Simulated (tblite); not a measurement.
C₆H₁₁Al: geometry relaxation

- system: C₆H₁₁Al
- method: GFN2-xTB geometry optimisation, gas phase (tblite 0.8.0)

It belongs to a series of runs on one base structure; here: B replaced by Al.

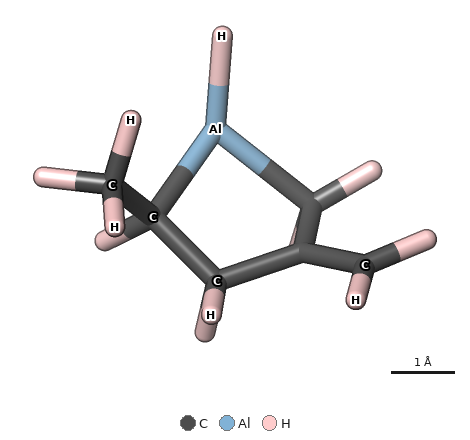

**Figure 1.** The starting structure (stick view, seen at a tilt). Sticks mark near contacts.

**Input file**
```
{"job": {"kind": "relax", "xc": "GFN2-xTB", "basis": "xTB"}, "charge": 0, "multiplicity": 1}
C     -1.967200    -0.530800    -1.233100
C     -1.259400    -0.047200    -0.199800
C     -1.389200     1.355300     0.291900
Al     0.577800     1.762400     0.293700
C      1.035900    -0.169100     0.711800
C      2.167300    -0.688700    -0.083100
C     -0.277400    -0.803500     0.579300
H     -2.673200     0.157000    -1.722900
H     -1.850800    -1.553900    -1.560000
H     -1.765800     1.359200     1.334100
H     -1.946200     2.012300    -0.400000
H      1.331400     2.558800    -0.851400
H      1.298800    -0.155200     1.810800
H      3.079400    -0.670900     0.593600
H      2.047700    -1.730200    -0.419400
H      2.474500    -0.024300    -0.927300
H     -0.184100    -1.844900     0.162000
H     -0.708400    -0.980100     1.608200
```

The first line tells a small driver script what to run in tblite; the rest is the geometry in Å.

Launch command:
```bash
OMP_NUM_THREADS=1 python <driver script> task.json out
```

**Log**
```
step      E/eV     max force
  0    -528.50644    3.434
  1    -528.85361    1.239
  2    -528.93770    1.116
  3    -529.02892    0.785
  4    -529.12141    0.694
  5    -529.15174    0.474
  6    -529.18384    0.308
  7    -529.19805    0.257
  8    -529.20933    0.239
  9    -529.21573    0.181
 10    -529.22115    0.168
 11    -529.22560    0.142
 12    -529.22994    0.157
 13    -529.23391    0.157
 14    -529.23737    0.138
 15    -529.24008    0.115
 16    -529.24216    0.089
 17    -529.24388    0.078
 18    -529.24545    0.091
 19    -529.24702    0.101
 20    -529.24863    0.107
 21    -529.25037    0.113
 22    -529.25246    0.109
 23    -529.25504    0.110
 24    -529.25785    0.137
 25    -529.26049    0.134
 26    -529.26283    0.142
 27    -529.26509    0.125
 28    -529.26728    0.105
 29    -529.26920    0.121
 30    -529.27107    0.111
 31    -529.27346    0.149
 32    -529.27722    0.179
 33    -529.28320    0.206
 34    -529.29196    0.284
 35    -529.30345    0.278
 36    -529.31611    0.255
 37    -529.32039    0.455
 38    -529.31402    0.790
 39    -529.33889    0.160
 40    -529.34428    0.154
 41    -529.35317    0.444
 42    -529.35909    0.186
 43    -529.36421    0.135
 44    -529.37481    0.151
 45    -529.37857    0.178
 46    -529.38241    0.180
 47    -529.38890    0.184
 48    -529.39540    0.237
 49    -529.40021    0.187
 50    -529.40445    0.166
 51    -529.40768    0.147
 52    -529.41052    0.108
 53    -529.41202    0.102
 54    -529.41363    0.095
 55    -529.41475    0.091
 56    -529.41583    0.083
 57    -529.41679    0.059
 58    -529.41759    0.069
 59    -529.41826    0.077
 60    -529.41893    0.070
 61    -529.41968    0.079
 62    -529.42047    0.066
 63    -529.42126    0.060
 64    -529.42197    0.057
 65    -529.42262    0.059
 66    -529.42318    0.059
 67    -529.42371    0.050
 68    -529.42424    0.051
 69    -529.42482    0.054
 70    -529.42548    0.060
 71    -529.42635    0.075
 72    -529.42769    0.111
 73    -529.42987    0.135
 74    -529.43291    0.171
 75    -529.43635    0.158
 76    -529.43933    0.112
 77    -529.44097    0.083
 78    -529.44208    0.072
 79    -529.44314    0.071
 80    -529.44394    0.081
 81    -529.44443    0.083
 82    -529.44475    0.035
 83    -529.44495    0.029
 84    -529.44505    0.019
 85    -529.44510    0.019
 86    -529.44517    0.018
 87    -529.44524    0.021
 88    -529.44531    0.021
 89    -529.44540    0.028
 90    -529.44550    0.030
 91    -529.44563    0.026
 92    -529.44573    0.018
 93    -529.44578    0.014
 94    -529.44581    0.013
 95    -529.44585    0.013
 96    -529.44589    0.013
 97    -529.44594    0.015
 98    -529.44599    0.016
 99    -529.44604    0.020
100    -529.44611    0.024
101    -529.44621    0.026
102    -529.44633    0.026
103    -529.44646    0.030
104    -529.44661    0.030
105    -529.44677    0.030
106    -529.44691    0.024
107    -529.44700    0.016
108    -529.44704    0.014
109    -529.44707    0.012
110    -529.44709    0.012
111    -529.44712    0.010
```

**Trajectory as extended XYZ (Å, eV, eV/Å), 6 of the 112 frames kept, from step=0 to step=111**
```
18
Properties=species:S:1:pos:R:3:forces:R:3 step=0 energy=-528.50644
C    -1.9672   -0.5308   -1.2331    0.2470   0.9220   0.6710
C    -1.2594   -0.0472   -0.1998   -1.1870   0.5230  -1.1110
C    -1.3892    1.3553    0.2919    0.2650   0.8770   0.0060
Al    0.5778    1.7624    0.2937   -0.1940  -0.4660  -1.2200
C     1.0359   -0.1691    0.7118    0.9850   2.3250   2.0180
C     2.1673   -0.6887   -0.0831    2.7410  -0.2710  -0.0130
C    -0.2774   -0.8035    0.5793   -1.4210  -2.9860   0.9240
H    -2.6732    0.1570   -1.7229    0.3780  -0.8040   0.0780
H    -1.8508   -1.5539   -1.5600   -0.1530   0.2660  -0.1170
H    -1.7658    1.3592    1.3341   -0.3450   0.0760  -0.4840
H    -1.9462    2.0123   -0.4000   -0.2960  -0.3870   0.5550
H     1.3314    2.5588   -0.8514   -0.0080   0.0620   0.4860
H     1.2988   -0.1552    1.8108    0.1040  -0.6050  -0.5580
H     3.0794   -0.6709    0.5936   -0.7000  -0.2420  -0.7860
H     2.0477   -1.7302   -0.4194   -0.0640   0.4720  -0.0670
H     2.4745   -0.0243   -0.9273   -0.5000  -0.6250   0.2200
H    -0.1841   -1.8449    0.1620    0.0000   0.6530   0.1240
H    -0.7084   -0.9801    1.6082    0.1490   0.2100  -0.7270
18
Properties=species:S:1:pos:R:3:forces:R:3 step=22 energy=-529.25246
C    -1.9331   -0.5073   -1.2238   -0.0070  -0.0140   0.0200
C    -1.2756    0.0048   -0.1900    0.0580  -0.0220  -0.0300
C    -1.4250    1.4438    0.2443   -0.0290  -0.0900  -0.0210
Al    0.5445    1.6945    0.1228   -0.0210  -0.0140   0.0340
C     1.0906   -0.1069    0.8241   -0.0260   0.0070  -0.0440
C     2.2135   -0.6909   -0.0638    0.0060  -0.0130   0.0080
C    -0.2858   -0.8130    0.6119   -0.0600  -0.0300   0.0260
H    -2.6623    0.0668   -1.7759    0.0640  -0.0540   0.0120
H    -1.7881   -1.5283   -1.5434   -0.0170   0.0640   0.0100
H    -1.7494    1.4690    1.2960   -0.0110  -0.0150  -0.0340
H    -2.1894    1.9377   -0.3578    0.0300   0.0680   0.0360
H     1.4505    2.6280   -0.6895    0.0710   0.0820  -0.0120
H     1.3793   -0.2887    1.8678   -0.0050  -0.0020  -0.0840
H     3.1539   -0.6913    0.4874   -0.0050   0.0040  -0.1020
H     1.9904   -1.7170   -0.3611    0.0490   0.0180   0.0510
H     2.3663   -0.1109   -0.9828   -0.0670  -0.0180   0.0780
H    -0.1552   -1.7867    0.1300    0.0010   0.0320   0.0360
H    -0.7339   -0.9971    1.5921   -0.0300  -0.0030   0.0160
18
Properties=species:S:1:pos:R:3:forces:R:3 step=44 energy=-529.37481
C    -1.8190   -0.5646   -1.2858    0.0020  -0.0070   0.0320
C    -1.2179   -0.0093   -0.2422   -0.0030  -0.0390  -0.0070
C    -1.3518    1.4388    0.1523   -0.0420  -0.0640  -0.0140
Al    0.6107    1.7386    0.3054   -0.0720   0.0030   0.0510
C     1.0810   -0.1455    0.8262    0.0750   0.0960   0.0120
C     2.0671   -0.7235   -0.2007   -0.0330  -0.1080   0.0530
C    -0.3272   -0.7888    0.6936    0.0460   0.0000   0.0280
H    -2.4507   -0.0041   -1.9550   -0.0310   0.0320   0.0390
H    -1.7279   -1.6171   -1.5001    0.0970   0.0210  -0.0420
H    -1.7153    1.4399    1.1943   -0.0990   0.1010  -0.0540
H    -2.0878    1.9572   -0.4614    0.0410   0.0430  -0.0220
H     1.5510    2.9014   -0.0449    0.0580   0.0280  -0.0010
H     1.4818   -0.4183    1.8111   -0.0370   0.0430   0.0450
H     3.0445   -0.2559   -0.0895    0.0390   0.0140  -0.0150
H     2.1797   -1.7984   -0.0479    0.0560  -0.0130  -0.1160
H     1.7220   -0.5417   -1.2172   -0.0410  -0.0510  -0.0760
H    -0.2451   -1.8298    0.3750   -0.0400  -0.0300  -0.0260
H    -0.8039   -0.7729    1.6752   -0.0170  -0.0700   0.1150
18
Properties=species:S:1:pos:R:3:forces:R:3 step=67 energy=-529.42371
C    -1.7338   -0.5720   -1.2726   -0.0080  -0.0090   0.0020
C    -1.2008   -0.0083   -0.1977    0.0200   0.0170  -0.0430
C    -1.3674    1.4512    0.1494   -0.0110  -0.0240   0.0000
Al    0.5891    1.7478    0.4335    0.0230   0.0160  -0.0340
C     1.1083   -0.1585    0.8104   -0.0240   0.0100   0.0180
C     2.0065   -0.7646   -0.2810   -0.0310  -0.0150   0.0140
C    -0.3174   -0.7753    0.7591   -0.0330   0.0060  -0.0090
H    -2.3541   -0.0209   -1.9612    0.0030  -0.0060   0.0110
H    -1.5909   -1.6170   -1.4962    0.0210   0.0110  -0.0160
H    -1.9347    1.5147    1.0894    0.0070   0.0320   0.0140
H    -1.9540    1.9747   -0.6100    0.0180  -0.0230  -0.0010
H     1.5406    2.9471    0.2394   -0.0350   0.0130   0.0230
H     1.5561   -0.4235    1.7784    0.0140  -0.0150  -0.0070
H     2.9325   -0.1970   -0.3775    0.0140  -0.0230   0.0080
H     2.2592   -1.8006   -0.0507    0.0080  -0.0100  -0.0200
H     1.4968   -0.7441   -1.2435   -0.0050   0.0360  -0.0240
H    -0.2772   -1.8261    0.4644    0.0040  -0.0290   0.0300
H    -0.7676   -0.7214    1.7549    0.0150   0.0150   0.0340
18
Properties=species:S:1:pos:R:3:forces:R:3 step=89 energy=-529.44540
C    -1.6146   -0.6251   -1.2708   -0.0230  -0.0140   0.0060
C    -1.1678   -0.0210   -0.1791    0.0160  -0.0010  -0.0010
C    -1.3613    1.4441    0.1123    0.0140   0.0010   0.0010
Al    0.5762    1.7645    0.5115   -0.0030  -0.0020   0.0030
C     1.1371   -0.1555    0.7817   -0.0020   0.0050  -0.0040
C     1.9081   -0.7931   -0.3852    0.0020  -0.0010   0.0030
C    -0.3086   -0.7272    0.8416    0.0040   0.0060  -0.0070
H    -2.2035   -0.1082   -2.0109    0.0050   0.0000  -0.0010
H    -1.4269   -1.6698   -1.4573   -0.0070  -0.0070  -0.0060
H    -1.9894    1.5458    1.0086   -0.0130   0.0080   0.0100
H    -1.8910    1.9443   -0.7017   -0.0010  -0.0030  -0.0110
H     1.4122    3.0573    0.5624    0.0110  -0.0020   0.0050
H     1.6557   -0.4466    1.7069   -0.0080  -0.0060  -0.0020
H     2.9045   -0.3630   -0.4754    0.0130   0.0190   0.0070
H     2.0152   -1.8690   -0.2381   -0.0070  -0.0090  -0.0060
H     1.3811   -0.6285   -1.3251   -0.0060   0.0040  -0.0010
H    -0.3145   -1.8062    0.6675    0.0040   0.0100   0.0120
H    -0.7212   -0.5366    1.8393    0.0020  -0.0060  -0.0100
18
Properties=species:S:1:pos:R:3:forces:R:3 step=111 energy=-529.44712
C    -1.6404   -0.6507   -1.2531    0.0050   0.0000   0.0030
C    -1.1638   -0.0293   -0.1839   -0.0070   0.0010  -0.0070
C    -1.3396    1.4439    0.0831   -0.0060  -0.0020   0.0020
Al    0.5864    1.7609    0.5362   -0.0010   0.0030  -0.0030
C     1.1388   -0.1607    0.7915    0.0030  -0.0010  -0.0040
C     1.9074   -0.7669   -0.3939    0.0010  -0.0050   0.0040
C    -0.3071   -0.7289    0.8431   -0.0030   0.0020  -0.0060
H    -2.2311   -0.1413   -1.9972    0.0040   0.0020   0.0070
H    -1.4693   -1.7016   -1.4213   -0.0060   0.0010   0.0010
H    -1.9906    1.5666    0.9617    0.0030   0.0000  -0.0050
H    -1.8452    1.9380   -0.7504    0.0060  -0.0040   0.0020
H     1.4317    3.0455    0.6274    0.0000   0.0060   0.0020
H     1.6570   -0.4773    1.7075    0.0040   0.0040   0.0080
H     2.9064   -0.3379   -0.4660   -0.0010  -0.0020   0.0000
H     2.0070   -1.8482   -0.2837   -0.0030   0.0030  -0.0020
H     1.3835   -0.5670   -1.3289   -0.0020  -0.0010  -0.0020
H    -0.3155   -1.8093    0.6790    0.0040   0.0010  -0.0030
H    -0.7244   -0.5297    1.8373   -0.0020  -0.0070   0.0030
```

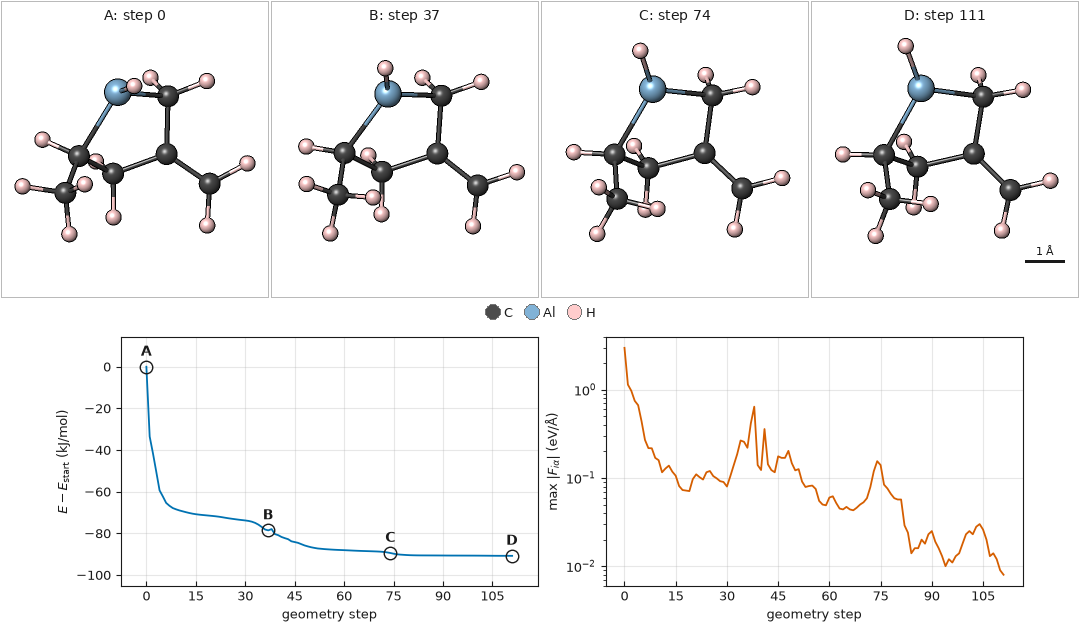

**Figure 2.** Frames of the relaxation (ball-and-stick view, seen at a tilt) above the curves, on which the letters mark them (steps are counted from 0).

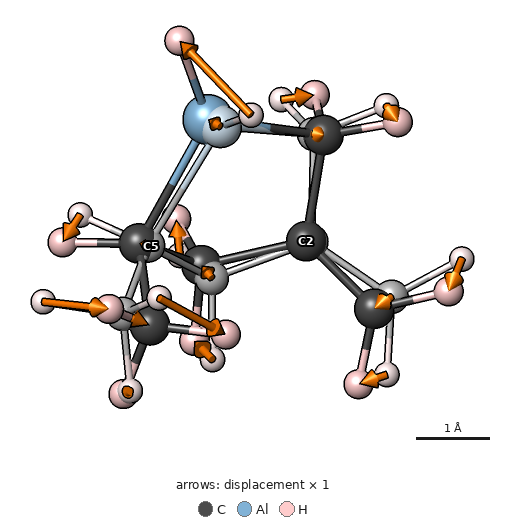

**Figure 3.** Start (faint) and end (solid) with the displacements as orange arrows, at true length (ball-and-stick view, seen at a tilt). The two geometries are laid on each other by the best rigid fit. The largest move after the best rigid fit is that of H12, 1.56 Å. Largest moves by element: H 1.56 Å, C 0.41 Å, Al 0.24 Å. Among the contacts that change: C5–C7 1.465 → 1.554 Å, C5–C6 1.477 → 1.537 Å, C6–H14 1.136 → 1.090 Å, C2–C7 1.464 → 1.509 Å. Among the angles that change: Al4–C5–H13 104.0° → 120.6°, Al4–C3–H11 111.9° → 123.1°, C6–C5–C7 119.1° → 110.3°. After 111 geometry steps the energy has fallen by 90.8 kJ/mol. Largest force component: 3 eV/Å at the start, 0.008 eV/Å at the end. (Atoms are counted from 1 in the order of the input.)

**Results in brief**

- outcome: converged
- total energy: −529.4471 eV
- hardware: 1 CPU thread, shared host
- wall time: 0.82 s
- peak memory: 0.18 GiB

Hardware: one thread of Arm Neoverse V1. The machine was shared with other jobs.
